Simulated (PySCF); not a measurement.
Geometry relaxation of B2SiH6O2

B2SiH6O2, computed with PBE0-D3(BJ)/def2-SVP geometry optimisation, gas phase (PySCF 2.14.0).

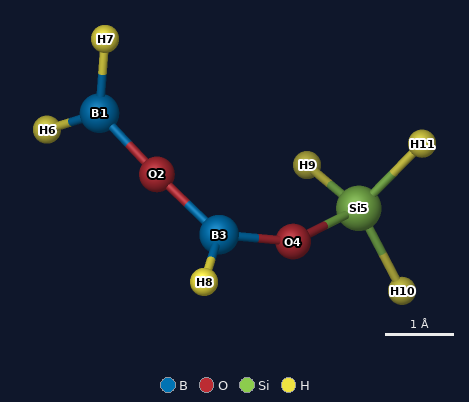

The structure as given in the input (ball-and-stick view, seen at a tilt; atoms are numbered from 1 in the order of the input). Bond lengths as drawn: B–H 1.15 to 1.20 Å, B–O 1.29 to 1.33 Å, H–Si 1.46 to 1.50 Å and O–Si 1.63 Å.

**Input file**
```
{"job": {"xc": "PBE0", "basis": "def2-SVP", "d3": "d3bj", "grid": 1, "shake": 0.01, "kind": "geom"}, "charge": 0, "multiplicity": 1}
B      2.291880     0.343020     0.189150
O      1.303150    -0.286390    -0.401560
B      0.237490    -0.874830    -0.933950
O     -0.955300    -0.587230    -0.523080
Si    -1.958170     0.265470     0.435710
H      2.764250    -0.071350     1.157150
H      2.661720     1.383860    -0.278850
H      0.417260    -1.674680    -1.779400
H     -1.280280     0.716940     1.689710
H     -3.039100    -0.667380     0.753730
H     -2.404790     1.426750    -0.324290
```

The first line tells a small driver script what to run in PySCF; the rest is the geometry in Å.

Command:
```bash
OMP_NUM_THREADS=1 python <driver script> task.json out
```

**What the program printed**
```
step   0  E = -492.78509938  max force = 0.036124
step   1  E = -492.79292261  max force = 0.014292
step   2  E = -492.79343148  max force = 0.006271
step   3  E = -492.79359289  max force = 0.005451
step   4  E = -492.79373776  max force = 0.011244
step   5  E = -492.79391795  max force = 0.005070
step   6  E = -492.79407448  max force = 0.001885
step   7  E = -492.79411420  max force = 0.001447
step   8  E = -492.79412155  max force = 0.000422
optimisation converged
```

**Trajectory as extended XYZ (Å, eV, eV/Å), 9 frames, from step=0 to step=8**
```
11
Properties=species:S:1:pos:R:3:forces:R:3 step=0 energy=-13409.36556
B     2.2919    0.3430    0.1892    0.0086   0.9977  -0.6804
O     1.3032   -0.2864   -0.4016    0.2871   0.0412   0.1479
B     0.2375   -0.8748   -0.9339    1.6507  -0.6691  -0.7538
O    -0.9553   -0.5872   -0.5231   -1.8575  -0.0385   0.0384
Si   -1.9582    0.2655    0.4357   -0.1245   0.2786   0.8404
H     2.7643   -0.0713    1.1571    0.6184  -0.6941   1.2525
H     2.6617    1.3839   -0.2788    0.1622   0.2740  -0.1697
H     0.4173   -1.6747   -1.7794    0.0810  -0.5516  -0.6119
H    -1.2803    0.7169    1.6897   -0.0006  -0.0077  -0.0147
H    -3.0391   -0.6674    0.7537   -0.5101  -0.1349   0.2020
H    -2.4048    1.4267   -0.3243   -0.3153   0.5045  -0.2507
11
Properties=species:S:1:pos:R:3:forces:R:3 step=1 energy=-13409.57844
B     2.5275    1.1159    0.5007    0.2001  -0.1076   0.3070
O     1.5081    0.4840   -0.0754   -0.1117  -0.0015  -0.0174
B     0.4506   -0.1307   -0.6375   -0.7349   0.1957   0.2773
O    -0.8255    0.1620   -0.2374    0.6240  -0.2860  -0.3800
Si   -1.8160    1.0383    0.7707   -0.0093   0.0708  -0.0258
H     3.0164    0.6444    1.5170   -0.0949   0.0748  -0.2079
H     2.9422    2.1382    0.0083    0.0097   0.0647  -0.0452
H     0.6325   -0.9513   -1.5028   -0.0005   0.0053   0.0113
H    -1.0673    1.4659    1.9869   -0.0034   0.0314   0.0503
H    -2.9734    0.1821    1.1548    0.0630  -0.0320   0.0075
H    -2.3276    2.2318    0.0340    0.0579  -0.0157   0.0229
11
Properties=species:S:1:pos:R:3:forces:R:3 step=2 energy=-13409.59229
B     2.5071    1.1153    0.5142    0.0769  -0.0318   0.0525
O     1.4891    0.4845   -0.0702    0.0286   0.0444   0.0254
B     0.4390   -0.1334   -0.6438   -0.3225   0.1009   0.1505
O    -0.8286    0.1513   -0.2530    0.1913  -0.1924  -0.2558
Si   -1.7972    1.0404    0.7650    0.0017   0.0695   0.0686
H     2.9945    0.6382    1.5181   -0.0202   0.0104  -0.0419
H     2.9183    2.1453    0.0270   -0.0128   0.0071  -0.0054
H     0.6303   -0.9497   -1.5105    0.0199  -0.0039  -0.0043
H    -1.0347    1.4765    1.9731   -0.0083   0.0079  -0.0021
H    -2.9424    0.1806    1.1709    0.0207  -0.0158   0.0095
H    -2.3078    2.2315    0.0286    0.0245   0.0036   0.0030
11
Properties=species:S:1:pos:R:3:forces:R:3 step=3 energy=-13409.59668
B     2.5113    1.1046    0.5241   -0.0604   0.0529  -0.1142
O     1.4775    0.4927   -0.0564   -0.0966   0.1022   0.1181
B     0.4215   -0.1169   -0.6347    0.2803  -0.1615  -0.1729
O    -0.8475    0.1384   -0.2725   -0.1632   0.0239   0.0065
Si   -1.7976    1.0400    0.7557    0.0013   0.0816   0.1344
H     3.0067    0.6104    1.5078    0.0451  -0.0501   0.0740
H     2.9176    2.1428    0.0462   -0.0025  -0.0276   0.0139
H     0.6330   -0.9229   -1.5069    0.0209  -0.0226  -0.0277
H    -1.0174    1.4974    1.9454    0.0013  -0.0082  -0.0200
H    -2.9220    0.1718    1.1968   -0.0116   0.0043  -0.0022
H    -2.3156    2.2224    0.0137   -0.0145   0.0051  -0.0099
11
Properties=species:S:1:pos:R:3:forces:R:3 step=4 energy=-13409.60063
B     2.4440    1.1099    0.5523   -0.1095   0.0295  -0.1706
O     1.4323    0.4873   -0.0565    0.1326   0.0155   0.0092
B     0.4079   -0.1438   -0.6716    0.5094  -0.0027  -0.0183
O    -0.8545    0.1108   -0.3067   -0.5782  -0.0346  -0.0219
Si   -1.7440    1.0464    0.7513    0.0405   0.0360   0.0856
H     2.9322    0.6073    1.5339    0.0597  -0.0507   0.1030
H     2.8336    2.1653    0.0991    0.0066  -0.0205   0.0213
H     0.6467   -0.9394   -1.5486   -0.0108   0.0220   0.0210
H    -0.9060    1.5079    1.8985    0.0105  -0.0121  -0.0127
H    -2.8585    0.2001    1.2547   -0.0262   0.0184  -0.0079
H    -2.2661    2.2288    0.0129   -0.0347  -0.0006  -0.0087
11
Properties=species:S:1:pos:R:3:forces:R:3 step=5 energy=-13409.60553
B     2.4547    1.1087    0.5486   -0.0247  -0.0122  -0.0706
O     1.4389    0.4903   -0.0554    0.0084   0.0164   0.0041
B     0.4109   -0.1383   -0.6667    0.2548   0.0198   0.0189
O    -0.8608    0.1119   -0.3055   -0.2607  -0.0463  -0.0519
Si   -1.7542    1.0458    0.7522    0.0421   0.0300   0.0543
H     2.9471    0.6002    1.5298    0.0212  -0.0098   0.0369
H     2.8510    2.1606    0.0947   -0.0022  -0.0079   0.0138
H     0.6495   -0.9331   -1.5435   -0.0132   0.0087   0.0087
H    -0.9154    1.5080    1.8984    0.0038  -0.0060  -0.0091
H    -2.8709    0.2012    1.2539   -0.0126   0.0079  -0.0028
H    -2.2835    2.2252    0.0128   -0.0169  -0.0006  -0.0023
11
Properties=species:S:1:pos:R:3:forces:R:3 step=6 energy=-13409.60979
B     2.4400    1.1030    0.5589    0.0198   0.0001   0.0090
O     1.4223    0.4936   -0.0497   -0.0719  -0.0082   0.0000
B     0.4030   -0.1370   -0.6738    0.0969   0.0179   0.0286
O    -0.8817    0.0961   -0.3275   -0.0373  -0.0192  -0.0326
Si   -1.7412    1.0478    0.7478    0.0315   0.0101   0.0162
H     2.9378    0.5847    1.5355   -0.0141   0.0016  -0.0187
H     2.8333    2.1614    0.1193    0.0043   0.0001   0.0017
H     0.6572   -0.9223   -1.5538   -0.0165  -0.0036  -0.0048
H    -0.8652    1.5152    1.8633   -0.0025  -0.0016  -0.0043
H    -2.8503    0.2169    1.2881   -0.0054   0.0024   0.0019
H    -2.2878    2.2214    0.0111   -0.0050   0.0004   0.0030
11
Properties=species:S:1:pos:R:3:forces:R:3 step=7 energy=-13409.61087
B     2.4161    1.1034    0.5699    0.0325  -0.0412   0.0454
O     1.4003    0.4975   -0.0452   -0.0744   0.0077  -0.0380
B     0.3945   -0.1402   -0.6827    0.0215   0.0125   0.0117
O    -0.8986    0.0794   -0.3497    0.0366   0.0095   0.0026
Si   -1.7200    1.0496    0.7433    0.0046  -0.0077  -0.0071
H     2.9086    0.5683    1.5403    0.0036   0.0289  -0.0122
H     2.8116    2.1672    0.1456   -0.0092  -0.0049  -0.0044
H     0.6630   -0.9185   -1.5643   -0.0104  -0.0068  -0.0040
H    -0.8078    1.5184    1.8279   -0.0041   0.0003   0.0015
H    -2.8215    0.2344    1.3221   -0.0013   0.0008   0.0017
H    -2.2789    2.2211    0.0121    0.0006   0.0009   0.0027
11
Properties=species:S:1:pos:R:3:forces:R:3 step=8 energy=-13409.61107
B     2.4163    1.1009    0.5704    0.0195   0.0169  -0.0005
O     1.4000    0.4959   -0.0453   -0.0217  -0.0114   0.0083
B     0.3947   -0.1409   -0.6834    0.0040   0.0009   0.0090
O    -0.8975    0.0819   -0.3505    0.0152   0.0059   0.0003
Si   -1.7198    1.0497    0.7436    0.0000  -0.0059  -0.0062
H     2.9137    0.5781    1.5442   -0.0190  -0.0101  -0.0119
H     2.8089    2.1629    0.1393    0.0051   0.0045  -0.0008
H     0.6609   -0.9212   -1.5642   -0.0043  -0.0017  -0.0019
H    -0.8106    1.5118    1.8335   -0.0005   0.0002   0.0024
H    -2.8256    0.2356    1.3157    0.0006   0.0000   0.0001
H    -2.2734    2.2258    0.0159    0.0011   0.0008   0.0013
```

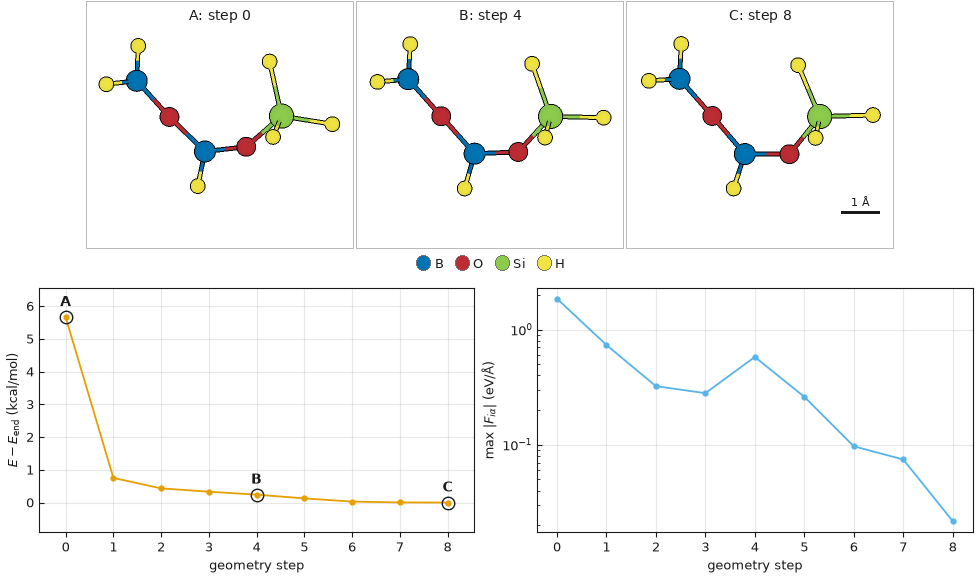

Frames of the relaxation (ball-and-stick view, seen at a tilt) above the curves, on which the letters mark them (steps are counted from 0).

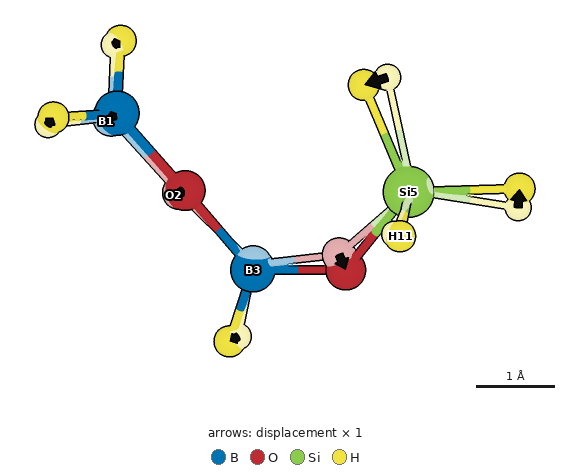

Start (faint) and end (solid) with the displacements as black arrows, at true length (ball-and-stick view, seen at a tilt). The two geometries are laid on each other by the best rigid fit. Over 8 geometry steps the energy falls by 5.66 kcal/mol. Largest force component: 1.9 eV/Å at the start, 0.022 eV/Å at the end. The atom that moves furthest after the best rigid fit is H9 (0.33 Å). By element the largest moves are H 0.33 Å, O 0.22 Å, B 0.10 Å, Si 0.05 Å. Distances before and after: B3–O4 1.294 → 1.353 Å, B1–H6 1.154 → 1.212 Å, O4–Si5 1.629 → 1.676 Å, B3–H8 1.178 → 1.206 Å. Among the angles that change: B3–O4–Si5 150.6° → 136.4°, H10–Si5–H11 113.3° → 110.1°, O4–Si5–H10 104.4° → 107.4°. (Atoms are counted from 1 in the order of the input.)

**Key numbers**

```json
{"quantity": "outcome", "value": "converged"}
{"quantity": "total energy", "value": "−492.794122 hartree"}
{"quantity": "dipole moment", "value": "0.94 D"}
{"quantity": "point group", "value": "C1"}
{"quantity": "hardware", "value": "1 CPU thread, shared host"}
{"quantity": "wall time", "value": "24 s"}
{"quantity": "peak memory", "value": "0.43 GiB"}
```

Hardware: one thread of Arm Neoverse V2. The machine was shared with other jobs.
